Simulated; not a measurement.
**Band-structure calculation of Ba**

Ba (1 atom in the cell), computed with DFT, LDA, all-electron LAPW, scalar-relativistic, no spin polarisation.

It belongs to a series of runs on one base structure; here: functional lda. Figures and captions count atoms from 1; the log counts them from 0 in places.

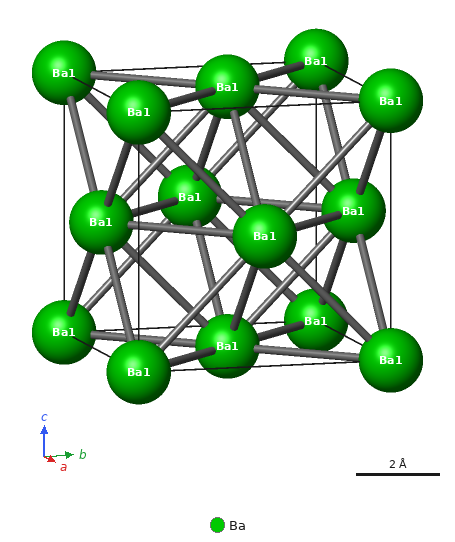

**Figure 1.** The structure as given in the input (ball-and-stick view of the cell 4 times as large as that of the calculation, set on its symmetry axes, seen slightly off an axis; atoms are numbered from 1 in the order of the input). An atom can appear more than once, as a periodic image. Near neighbours in the periodic cell (some may lie outside the picture): Ba has 12 Ba at 4.49 Å.

### Input file
```yaml
crystal:
  lattice:
    - [0.0, 3.1744331599, 3.1744331599]
    - [3.1744331599, 0.0, 3.1744331599]
    - [3.1744331599, 3.1744331599, 0.0]
  atoms:
    - { symbol: Ba, position: [0.0, 0.0, 0.0] }
kpoints:
  mp_grid: { grid: [11, 11, 11] }
  band_path:
    path:
      - [0.0, 0.0, 0.0]
      - [0.5, 0.0, 0.5]
      - [0.625, 0.25, 0.625]
      - [0.375, 0.375, 0.75]
      - [0.0, 0.0, 0.0]
      - [0.5, 0.5, 0.5]
      - [0.5, 0.25, 0.75]
      - [0.5, 0.0, 0.5]
    npoints: 5
scf:
  occupations: { method: fermi_dirac, width: 0.05 }
hamiltonian:
  xc: lda
  pseudopotentials: { kind: all_electron, lapw: { basis_error: 0.001 } }
output:
  forces: true
  stress: true
  eigenvalues: true
```

Command:
```bash
dft run input.yaml --threads 1 --pin off --max-ram 2048MiB --backend cpu --events-out ev --progress --plain --runs-dir out
```

### The program's output
```
LAPW: plane waves up to 4.233 Å⁻¹, error target 1.0e-3 eV per atom; small_component_spin mean_spin; Ba in spheres of 2.245 Å, 20 of its electrons in bands, Dirac shells [] (how accurate: hamiltonian.pseudopotentials.lapw.basis_error, Limitations)
Engine: dft, x86_64-unknown-linux-gnu
Pseudopotentials: kind: all_electron
Pseudopotential: Ba, LAPW, valence charge 20, lapw/all_electron/scalar/gaussian/Ba, Koelling and Harmon's equation, gaussian nucleus
Functional definition: SPW92
  exchange = slater_x
  correlation = pw_c
Crystal: 1 atoms, lattice volume = 63.978 Å³
Basis set: ecut = 68.28256756754669 eV, 65 PW (Γ), exchange–correlation at level 2
Bands: 14, of which v1, the nominal top of the filled ones, is band 10 counted from 1 (9 counted from 0)
Symmetry: 48 space group operations
Space group: Fm-3m (ITA 225), of the structure as read, at distance tolerance 4.0e-5 Å
k-points: 56 of 1331
Non-local potential: Ba, projectors of the file, none
Initial density: superposition of atomic densities (chi_scale 0.1, normalization cell)
Initial wavefunctions: plane waves of lowest kinetic energy (no species holds an atomic orbital)
Functional: x = slater, c = lda
iter 1 solved again at ethr=1.07e-5 eV; its pass at ethr=1.00e-1 eV (dr2=2.13e-3 eV) is discarded
SCF iter   1: F=—  HF=-221202.452519 eV  |F-HF|=—  |Δ(HF+E_count)|=         —  Δρ=1.23e-3  dr2=2.15e-3  ethr=1.07e-5  ⟨swp⟩=6.4  Hψ=6279  notcnv=0
preconditioner: auto → Kerker (q_TF=auto, 2.248 Å⁻¹)  [metal: Δε(μ)=0.054 eV  Ē_g=2.701 eV  σ=0.050 eV  W_gap=0.26  n_scr=14 (ndim 8)  ℏωp=6.6 eV  f_vac=0.000  D(μ)=1.56/eV (n_scr^D=14)]
SCF iter   2: F=—  HF=-221202.451707 eV  |F-HF|=—  |Δ(HF+E_count)|=   8.12e-4  Δρ=1.01e-3  dr2=1.58e-3  ethr=1.07e-5  ⟨swp⟩=2.0  Hψ=2601  notcnv=0
SCF iter   3: F=—  HF=-221202.451860 eV  |F-HF|=—  |Δ(HF+E_count)|=   1.53e-4  Δρ=5.62e-4  dr2=5.32e-4  ethr=7.90e-6  ⟨swp⟩=2.0  Hψ=2601  notcnv=0
SCF iter   4: F=—  HF=-221202.451863 eV  |F-HF|=—  |Δ(HF+E_count)|=   2.99e-6  Δρ=2.08e-4  dr2=7.70e-5  ethr=2.66e-6  ⟨swp⟩=2.0  Hψ=2601  notcnv=0
iter 5 solved again at ethr=2.07e-8 eV; its pass at ethr=3.85e-7 eV (dr2=4.13e-6 eV) is discarded
SCF iter   5: F=—  HF=-221202.451829 eV  |F-HF|=—  |Δ(HF+E_count)|=   3.45e-5  Δρ=5.10e-5  dr2=4.13e-6  ethr=2.07e-8  ⟨swp⟩=2.0  Hψ=4194  notcnv=0
SCF iter   6: F=—  HF=-221202.451829 eV  |F-HF|=—  |Δ(HF+E_count)|=   1.50e-7  Δρ=2.63e-5  dr2=9.93e-7  ethr=2.07e-8  ⟨swp⟩=2.0  Hψ=2601  notcnv=0
SCF iter   7: F=—  HF=-221202.451829 eV  |F-HF|=—  |Δ(HF+E_count)|=   1.97e-7  Δρ=8.50e-6  dr2=1.24e-7  ethr=4.96e-9  ⟨swp⟩=2.0  Hψ=2601  notcnv=0
SCF iter   8: F=-221202.451829 eV  HF=-221202.451829 eV  |F-HF|=3.38e-9  |Δ(HF+E_count)|=   9.02e-9  Δρ=2.51e-6  dr2=5.67e-9  ethr=6.18e-10  ⟨swp⟩=2.0  Hψ=2601  notcnv=0
SCF 1 converged in 8 iterations: F = -221202.451829 eV  dr2 = 5.67e-9
```

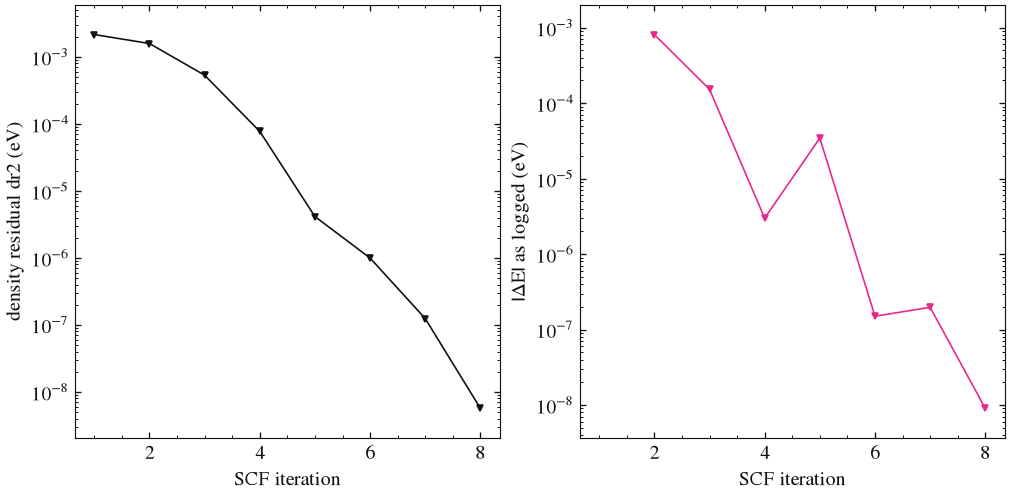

**Figure 2.** Convergence of the self-consistent field: density residual dr2 and size of the energy change against the SCF iteration. The residual falls at every step.

```
the search or the solves at the SCF's close seem to have found levels that the self-consistency loop had missed (the run counts 1). By its estimate they hold under 1e-12 electrons; where the run keeps them, the occupations were computed again with them
NSCF: frozen V_eff on 36 k-points
SCF converged after 8 iterations
Free energy (F): -221202.451829 eV
Harris-Foulkes:  -221202.451829 eV  (|F-HF|=3.38e-9)
Internal energy: -221202.438793 eV  (E = F + TS)
E sigma→0 (E₀):  -221202.445311 eV
Entropy (-TS):   -0.013036 eV (-13.036 meV/atom)
Fermi energy:    7.343949 eV
--- Per-component energies (eV) ---
  E_band       = -843.634727
  E_kinetic    = 235634.491607
  E_xc         = -5220.526979
  E_electrostatic = -451616.403421  (all electrons and nuclei)
  E_smearing   = -0.013036  (= −TS)
  E_closure    = 0.000000  (closes the sum)
  E_atoms      = -221200.265002  (free atoms, spherical and without spin; not in F)
  Σ components = -221202.451829   (vs F -221202.451829, Δ=0.00e0)
  Basis errors (estimates in eV, not in F): energy 2.9e-4 per atom: plane waves 2.8e-4 (1.4e-4 summed), levels above the bands 2.9e-28, relativity 2.6e-9, radial functions 8.2e-6, core shells 1.2e-7; eigenvalues (radial functions only) 1.4e-6; not estimated: angular momenta, meshes, grids; target (lapw.basis_error) 1.0e-3; muffin-tin radii Ba 2.245 Å
--- Forces (eV/Å), atoms counted from 1 ---
  atom   1  Ba    -0.00000000    -0.00000000     0.00000000
  max |Σ_I F_I| component: 3.60e-33 eV/Å
--- Stress (GPa, compression-positive) ---
       -1.321676      -0.000000       0.000000
       -0.000000      -1.321676       0.000000
        0.000000       0.000000      -1.321676
  P = ⅓ Tr σ = -1.3217 GPa (-13.217 kbar)
--- Band table (eV; the first three rows and the last of 56) ---
  k-point 0: bands = ["-77.3391", "-77.3391", "-77.3391", "-77.3373", "-77.3373", "-21.6131", "-6.5103", "-6.5103", "-6.5103", "4.5454", "9.0503", "9.0503", "9.0503", "10.5861"]
  k-point 1: bands = ["-77.3391", "-77.3391", "-77.3391", "-77.3373", "-77.3373", "-21.6102", "-6.5480", "-6.5151", "-6.5151", "4.6898", "8.8646", "9.1147", "9.1147", "10.4787"]
  k-point 2: bands = ["-77.3391", "-77.3391", "-77.3391", "-77.3373", "-77.3373", "-21.6022", "-6.6468", "-6.5278", "-6.5278", "5.0888", "8.5035", "9.2266", "9.2266", "10.3554"]
  k-point 55: bands = ["-77.3391", "-77.3391", "-77.3391", "-77.3373", "-77.3373", "-21.5637", "-6.8151", "-6.7912", "-6.6663", "7.2960", "7.8184", "8.1673", "9.4995", "11.8049"]
```

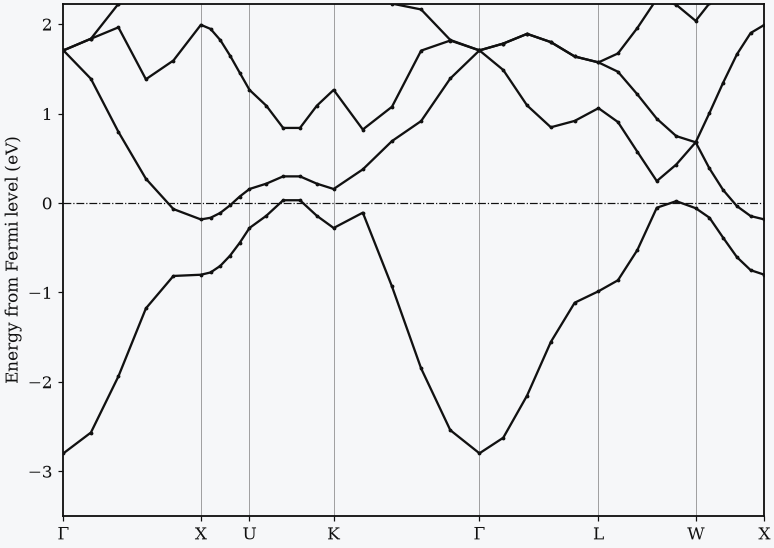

**Figure 3.** Band structure along Γ–X–U–K–Γ–L–W–X, with energies from the Fermi level. Bands cross the Fermi level: a metal at this level of theory.

### Key numbers

- outcome: converged
- space group (tolerance 0.01 Å): Fm-3m (225)
- electrons in bands (core shells apart): 20
- free energy: −221202.4518 eV
- Fermi energy: 7.344 eV
- pressure: −1.32 GPa
- electronic character: metal
- largest force (length of the vector): under 0.001 eV/Å
- hardware: 1 thread of Intel Xeon (Granite Rapids), 32 GiB of memory available, shared host
- wall time: 2.5 s
- peak memory: 0.26 GiB
